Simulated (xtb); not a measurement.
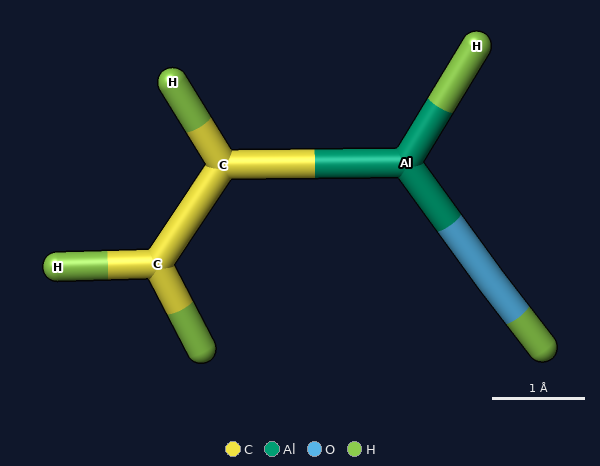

The structure (stick view, seen at a tilt). Sticks mark near contacts. Bond lengths as drawn: Al–C 1.99 Å, Al–H 1.53 Å, Al–O 1.64 Å, C–C 1.33 Å, C–H 1.08 to 1.09 Å and H–O 0.95 Å.

Frequency calculation of C₂H₅AlO

System: C₂H₅AlO, SMILES C=[CH][AlH][OH].
Method: GFN2-xTB (xtb 6.7.1).

The geometry was optimised with GFN2-xTB.

**The input (input.xyz)**
```
9

C      0.297459     1.294032    -1.004808
C      0.619845     0.008932    -0.869420
Al    -0.075464    -1.115716     0.613538
O     -1.089813    -0.585195     1.788759
H      0.665936     1.924022    -1.805725
H     -0.365099     1.781295    -0.301635
H      1.292831    -0.415675    -1.615800
H      0.330203    -2.588278     0.717428
H     -1.675909    -0.303427     2.477663
```

**File detailed.inp**
```
$chrg 0
$spin 0
$symmetry
   desy=0.0001
$end
```

Launched with:
```bash
xtb input.xyz --gfn 2 --hess --input detailed.inp --parallel 1 | tee xtb.out
```

**What the program printed**
```
* xtb version 6.7.1
   ID    Z sym.   atoms
    1    6 C      1, 2
    2   13 Al     3
    3    8 O      4
    4    1 H      5-9

           -------------------------------------------------
          |                Calculation Setup                |
           -------------------------------------------------

          program call               : xtb input.xyz --gfn 2 --hess --input detailed.inp --parallel 1
          coordinate file            : input.xyz
          omp threads                :                     1

           -------------------------------------------------
          |                 G F N 2 - x T B                 |
           -------------------------------------------------

      * Hamiltonian:
        H0-scaling (s, p, d)           1.850000    2.230000    2.230000
        zeta-weighting                 0.500000
      * Dispersion:
        s8                             2.700000
        a1                             0.520000
        a2                             5.000000
        s9                             5.000000
      * Repulsion:
        kExp                           1.500000    1.000000
        rExp                           1.000000
      * Coulomb:
        alpha                          2.000000
        third order                    shell-resolved
        anisotropic                    true
        a3                             3.000000
        a5                             4.000000
        cn-shift                       1.200000
        cn-exp                         4.000000
        max-rad                        5.000000

          ...................................................
          :                      SETUP                      :
          :.................................................:
          :  # basis functions                  27          :
          :  # atomic orbitals                  26          :
          :  # shells                           14          :
          :  # electrons                        22          :
          :  max. iterations                   250          :
          :  Hamiltonian                  GFN2-xTB          :
          :  restarted?                      false          :
          :  GBSA solvation                  false          :
          :  PC potential                    false          :
          :  electronic temp.          300.0000000     K    :
          :  accuracy                    1.0000000          :
          :  -> integral cutoff          0.2500000E+02      :
          :  -> integral neglect         0.1000000E-07      :
          :  -> SCF convergence          0.1000000E-05 Eh   :
          :  -> wf. convergence          0.1000000E-03 e    :
          :  Broyden damping             0.4000000          :
          :  net charge                          0          :
          :  unpaired electrons                  0          :
          ...................................................

 iter      E             dE          RMSdq      gap      omega  full diag
   1    -12.0792692 -0.120793E+02  0.163E+01    4.07       0.0  T
   2    -12.1169661 -0.376970E-01  0.881E+00    3.79       1.0  T
   3    -12.0821667  0.347995E-01  0.478E+00    4.16       1.0  T
   4    -12.1299982 -0.478316E-01  0.128E+00    3.74       1.0  T
   5    -12.1347393 -0.474110E-02  0.915E-01    3.96       1.0  T
   6    -12.1379256 -0.318626E-02  0.392E-01    3.93       1.0  T
   7    -12.1379964 -0.708026E-04  0.139E-01    3.93       1.0  T
   8    -12.1380101 -0.137144E-04  0.656E-02    3.93       1.0  T
   9    -12.1380078  0.234245E-05  0.310E-02    3.93       1.1  T
  10    -12.1380107 -0.297161E-05  0.610E-03    3.93       5.5  T
  11    -12.1380108 -0.763017E-08  0.258E-03    3.93      12.9  T
  12    -12.1380108 -0.124400E-07  0.120E-03    3.93      27.8  T
  13    -12.1380108 -0.255376E-08  0.191E-04    3.93     174.9  T
  14    -12.1380108 -0.649027E-10  0.313E-05    3.93    1064.6  T

   *** convergence criteria satisfied after 14 iterations ***

         #    Occupation            Energy/Eh            Energy/eV
      -------------------------------------------------------------
         1        2.0000           -0.6739099             -18.3380
       ...           ...                  ...                  ...
         5        2.0000           -0.4902605             -13.3407
         6        2.0000           -0.4709131             -12.8142
         7        2.0000           -0.4702489             -12.7961
         8        2.0000           -0.4545733             -12.3696
         9        2.0000           -0.4308005             -11.7227
        10        2.0000           -0.4075537             -11.0901
        11        2.0000           -0.3706300             -10.0854 (HOMO)
        12                         -0.2263542              -6.1594 (LUMO)
        13                         -0.2038790              -5.5478
        14                         -0.1407672              -3.8305
        15                         -0.1012934              -2.7563
        16                         -0.0509345              -1.3860
       ...                                ...                  ...
        26                          1.1716445              31.8821
      -------------------------------------------------------------
                  HL-Gap            0.1442758 Eh            3.9259 eV
             Fermi-level           -0.2984921 Eh           -8.1224 eV

 SCC (total)                   0 d,  0 h,  0 min,  0.008 sec
 SCC setup                      ...        0 min,  0.000 sec (  1.261%)
 Dispersion                     ...        0 min,  0.000 sec (  1.208%)
 classical contributions        ...        0 min,  0.000 sec (  0.240%)
 integral evaluation            ...        0 min,  0.001 sec ( 13.723%)
 iterations                     ...        0 min,  0.004 sec ( 55.728%)
 molecular gradient             ...        0 min,  0.002 sec ( 26.304%)
 printout                       ...        0 min,  0.000 sec (  1.400%)

         :::::::::::::::::::::::::::::::::::::::::::::::::::::
         ::                     SUMMARY                     ::
         :::::::::::::::::::::::::::::::::::::::::::::::::::::
         :: total energy             -11.983073198653 Eh    ::
         :: gradient norm              0.000049661318 Eh/a0 ::
         :: HOMO-LUMO gap              3.925944254013 eV    ::
         ::.................................................::
         :: SCC energy               -12.138008068519 Eh    ::
         :: -> isotropic ES            0.049638810549 Eh    ::
         :: -> anisotropic ES          0.006010749867 Eh    ::
         :: -> anisotropic XC         -0.000752533595 Eh    ::
         :: -> dispersion             -0.003825126963 Eh    ::
         :: repulsion energy           0.154934869866 Eh    ::
         :: add. restraining           0.000000000000 Eh    ::
         :: total charge              -0.000000000000 e     ::
         :::::::::::::::::::::::::::::::::::::::::::::::::::::

           -------------------------------------------------
          |                Numerical Hessian                |
           -------------------------------------------------
step length          :   0.00500
SCC accuracy         :   0.30000
Hessian scale factor :   1.00000
frozen atoms in %    :   0.00000    0
RMS gradient         :   0.00005
estimated CPU  time      0.00 min

writing file <hessian>.

 projected vibrational frequencies (cm⁻¹)
eigval :       -0.00    -0.00     0.00     0.00     0.00     0.00
eigval :       98.52   109.00   276.72   312.58   446.32   493.07
eigval :      521.49   544.75   654.61   904.53   922.04   968.60
eigval :     1043.51  1237.45  1404.43  1618.59  1848.49  2939.03
eigval :     3023.10  3044.67  3757.57
           -------------------------------------------------
          |                Property Printout                |
           -------------------------------------------------

    * Orbital Energies and Occupations

         #    Occupation            Energy/Eh            Energy/eV
      -------------------------------------------------------------
         1        2.0000           -0.6739098             -18.3380
         2        2.0000           -0.5988204             -16.2947
         3        2.0000           -0.5731937             -15.5974
         4        2.0000           -0.5320808             -14.4787
         5        2.0000           -0.4902605             -13.3407
         6        2.0000           -0.4709128             -12.8142
         7        2.0000           -0.4702486             -12.7961
         8        2.0000           -0.4545733             -12.3696
         9        2.0000           -0.4308005             -11.7227
        10        2.0000           -0.4075537             -11.0901
        11        2.0000           -0.3706301             -10.0854 (HOMO)
        12                         -0.2263542              -6.1594 (LUMO)
        13                         -0.2038792              -5.5478
        14                         -0.1407673              -3.8305
        15                         -0.1012935              -2.7563
        16                         -0.0509348              -1.3860
        17                         -0.0241477              -0.6571
        18                          0.0538794               1.4661
        19                          0.1347991               3.6681
        20                          0.1623187               4.4169
        21                          0.1904295               5.1819
        22                          0.3356485               9.1335
       ...                                ...                  ...
        26                          1.1716444              31.8821
      -------------------------------------------------------------
                  HL-Gap            0.1442759 Eh            3.9259 eV
             Fermi-level           -0.2984921 Eh           -8.1224 eV

     #   Z          covCN         q      C6AA      α(0)
     1   6 C        2.863    -0.063    29.557     8.912
     2   6 C        2.742    -0.128    31.251     9.153
     3  13 Al       2.489     0.346    96.492    20.217
     4   8 O        1.542    -0.450    21.929     6.317
     5   1 H        0.925     0.031     2.574     2.509
     6   1 H        0.925     0.048     2.344     2.394
     7   1 H        0.924     0.042     2.428     2.437
     8   1 H        0.884    -0.133     6.916     4.116
     9   1 H        0.807     0.309     0.695     1.309

 Mol. C6AA /au·bohr⁶  :       1107.208011
 Mol. C8AA /au·bohr⁸  :      40811.170083
 Mol. α(0) /au        :         57.363805

Wiberg/Mayer (AO) data.
largest (>0.10) Wiberg bond orders for each atom

 ---------------------------------------------------------------------------
     #   Z sym  total        # sym  WBO       # sym  WBO       # sym  WBO
 ---------------------------------------------------------------------------
     1   6 C    3.993 --     2 C    1.922     5 H    0.969     6 H    0.959
                             3 Al   0.137
     2   6 C    3.927 --     1 C    1.922     3 Al   0.978     7 H    0.934
     3  13 Al   3.528 --     4 O    1.418     2 C    0.978     8 H    0.884
                             1 C    0.137
     4   8 O    2.326 --     3 Al   1.418     9 H    0.863
     5   1 H    0.999 --     1 C    0.969
     6   1 H    0.998 --     1 C    0.959
     7   1 H    0.998 --     2 C    0.934
     8   1 H    0.982 --     3 Al   0.884
     9   1 H    0.904 --     4 O    0.863
 ---------------------------------------------------------------------------

Topologies differ in total number of bonds
Writing topology from bond orders to xtbtopo.mol

molecular dipole:
                 x           y           z       tot (Debye)
 q only:       -0.262       0.330       0.214
   full:       -0.285       0.482       0.178       1.495
molecular quadrupole (traceless):
                xx          xy          yy          xz          yz          zz
 q only:        1.000      -0.139      -3.151      -2.586       1.220       2.151
  q+dip:       -0.065      -0.803      -2.920      -5.272       0.582       2.985
Molecule has no symmetry elements
It seems to be the C1 point group
   full:        2.537       0.563      -5.785      -2.345       2.321       3.248

           -------------------------------------------------
          |               Frequency Printout                |
           -------------------------------------------------
 projected vibrational frequencies (cm⁻¹)
eigval :       -0.00    -0.00     0.00     0.00     0.00     0.00
eigval :       98.52   109.00   276.72   312.58   446.32   493.07
eigval :      521.49   544.75   654.61   904.53   922.04   968.60
eigval :     1043.51  1237.45  1404.43  1618.59  1848.49  2939.03
eigval :     3023.10  3044.67  3757.57
 reduced masses (amu)
   1: 11.90   2: 18.37   3: 17.38   4: 18.68   5: 12.38   6: 12.89   7: 12.02   8:  9.29
   9: 15.35  10:  3.34  11:  3.28  12:  3.30  13:  7.04  14: 11.45  15:  4.62  16: 18.79
  17:  3.92  18:  3.60  19:  1.73  20:  4.17  21:  2.42  22: 10.91  23:  1.98  24:  1.81
  25:  1.64  26:  1.94  27:  1.93
 IR intensities (km·mol⁻¹)
   1:  0.02   2:  1.25   3:  0.03   4:  0.24   5:  0.29   6:  1.26   7:  0.08   8:  0.55
   9: 26.13  10:  1.67  11: 92.15  12:146.98  13: 86.05  14: 30.14  15:162.77  16:161.24
  17: 13.60  18: 34.44  19: 14.11  20: 11.40  21:  0.06  22:  6.83  23:383.60  24: 62.56
  25: 71.08  26: 41.55  27: 29.59
 Raman intensities (Ä⁴*amu⁻¹)
   1:  0.00   2:  0.00   3:  0.00   4:  0.00   5:  0.00   6:  0.00   7:  0.00   8:  0.00
   9:  0.00  10:  0.00  11:  0.00  12:  0.00  13:  0.00  14:  0.00  15:  0.00  16:  0.00
  17:  0.00  18:  0.00  19:  0.00  20:  0.00  21:  0.00  22:  0.00  23:  0.00  24:  0.00
  25:  0.00  26:  0.00  27:  0.00
 output can be read by thermo (or use thermo option).
 writing <g98.out> molden fake output.
 recommended (thermochemical) frequency scaling factor: 1.0
           -------------------------------------------------
          |             Thermodynamic Functions             |
           -------------------------------------------------

c1  symmetry found (for desy threshold:  0.10E-03) used in thermo

          ...................................................
          :                      SETUP                      :
          :.................................................:
          :  # frequencies                          21      :
          :  # imaginary freq.                       0      :
          :  linear?                             false      :
          :  only rotor calc.                    false      :
          :  symmetry                               c1      :
          :  rotational number                       1      :
          :  scaling factor                  1.0000000      :
          :  rotor cutoff                   50.0000000 cm⁻¹ :
          :  imag. cutoff                  -20.0000000 cm⁻¹ :
          :.................................................:

    mode    ω/cm⁻¹     T·S(HO)/kcal·mol⁻¹    T·S(FR)/kcal·mol⁻¹   T·S(vib)
   ------------------------------------------------------------------------
       1     98.52    -1.03855 ( 93.78%)    -0.85520 (  6.22%)    -1.02715
       2    109.00    -0.97991 ( 95.76%)    -0.82531 (  4.24%)    -0.97336
       3    276.72    -0.46328 ( 99.89%)    -0.54954 (  0.11%)    -0.46338
   ------------------------------------------------------------------------

   temp. (K)  partition function   enthalpy   heat capacity  entropy
                                   cal/mol     cal/K/mol   cal/K/mol   J/K/mol
 298.15  VIB   18.0                 2222.254     15.131     13.135
         ROT  0.758E+05              888.752      2.981     25.310
         INT  0.136E+07             3111.007     18.111     38.445
         TR   0.592E+27             1481.254      4.968     38.723
         TOT                        4592.2608    23.0796    77.1679   322.8707

       T/K    H(0)-H(T)+PV         H(T)/Eh          T*S/Eh         G(T)/Eh
   ------------------------------------------------------------------------
    298.15    0.731823E-02    0.669358E-01    0.366650E-01    0.302708E-01
   ------------------------------------------------------------------------

         :::::::::::::::::::::::::::::::::::::::::::::::::::::
         ::                  THERMODYNAMIC                  ::
         :::::::::::::::::::::::::::::::::::::::::::::::::::::
         :: total free energy         -11.952802396690 Eh   ::
         ::.................................................::
         :: total energy              -11.983073198652 Eh   ::
         :: zero point energy           0.059617550033 Eh   ::
         :: G(RRHO) w/o ZPVE           -0.029346748071 Eh   ::
         :: G(RRHO) contrib.            0.030270801962 Eh   ::
         :::::::::::::::::::::::::::::::::::::::::::::::::::::

           -------------------------------------------------
          | TOTAL ENERGY              -11.983073198652 Eh   |
          | TOTAL ENTHALPY            -11.916137415274 Eh   |
          | TOTAL FREE ENERGY         -11.952802396690 Eh   |
          | GRADIENT NORM               0.000049686177 Eh/α |
          | HOMO-LUMO GAP               3.925946486453 eV   |
           -------------------------------------------------

------------------------------------------------------------------------
------------------------------------------------------------------------
 total:
 *  cpu-time:     0 d,  0 h,  0 min,  0.261 sec
 * ratio c/w:     0.991 speedup
 SCF:
 *  cpu-time:     0 d,  0 h,  0 min,  0.008 sec
 * ratio c/w:     0.985 speedup
 analytical hessian:
 *  cpu-time:     0 d,  0 h,  0 min,  0.237 sec
 * ratio c/w:     0.991 speedup
```

**File vibspectrum**
```
$vibrational spectrum
#  mode     symmetry     wave number   IR intensity    selection rules
#                         cm**(-1)      (km*mol⁻¹)        IR
     1                      -0.00         0.00000          -
     2                      -0.00         0.00000          -
     3                       0.00         0.00000          -
     4                       0.00         0.00000          -
     5                       0.00         0.00000          -
     6                       0.00         0.00000          -
     7        a             98.52         0.08139         YES
     8        a            109.00         0.54923         YES
     9        a            276.72        26.13347         YES
    10        a            312.58         1.67356         YES
    11        a            446.32        92.14616         YES
    12        a            493.07       146.97545         YES
    13        a            521.49        86.05157         YES
    14        a            544.75        30.14234         YES
    15        a            654.61       162.77020         YES
    16        a            904.53       161.24084         YES
    17        a            922.04        13.59756         YES
    18        a            968.60        34.43997         YES
    19        a           1043.51        14.11362         YES
    20        a           1237.45        11.40389         YES
    21        a           1404.43         0.05546         YES
    22        a           1618.59         6.82789         YES
    23        a           1848.49       383.59973         YES
    24        a           2939.03        62.56422         YES
    25        a           3023.10        71.07752         YES
    26        a           3044.67        41.55172         YES
    27        a           3757.57        29.59475         YES
$end
```

**Standard error**
```
normal termination of xtb
```

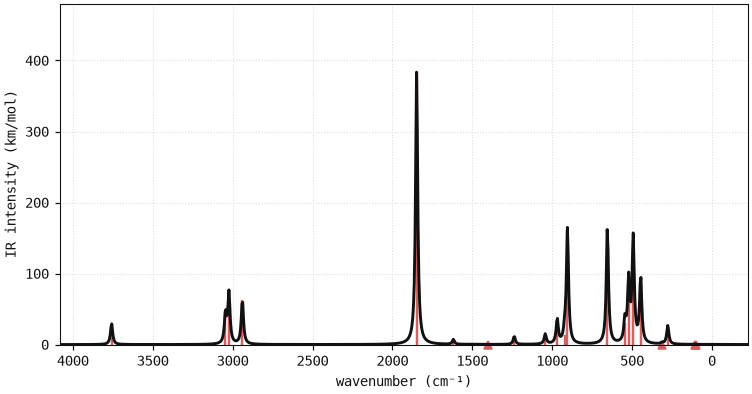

Harmonic infrared spectrum, unscaled: sticks (degenerate modes added up, dark ones marked on the axis) with a Lorentzian envelope of 16 cm⁻¹ full width, scaled to the tallest stick. 21 modes from 99 to 3758 cm⁻¹, none imaginary. The strongest line is at 1848 cm⁻¹ (384 km/mol).

**Summary**

| quantity | value |
| --- | --- |
| outcome | converged |
| electrons treated | 22 |
| total energy | −11.983073 hartree |
| dispersion energy | −0.003825 hartree |
| basis functions | 27 |
| HOMO | −10.09 eV |
| LUMO | −6.16 eV |
| zero-point energy | 0.059618 hartree |
| dipole moment | 1.49 D |
| wavenumbers, lowest and highest | 99 and 3758 cm⁻¹ |
| hardware | 1 thread of Intel Xeon @ 2.70GHz, 189 GiB of memory available, shared host |
| peak memory | 0.071 GiB |

**Remarks**

Settings chosen away from the usual ones: method = gfn2-xtb; task = frequencies; x = {"symmetry_threshold": 0.0001}; geo = {"prev": "A"}.
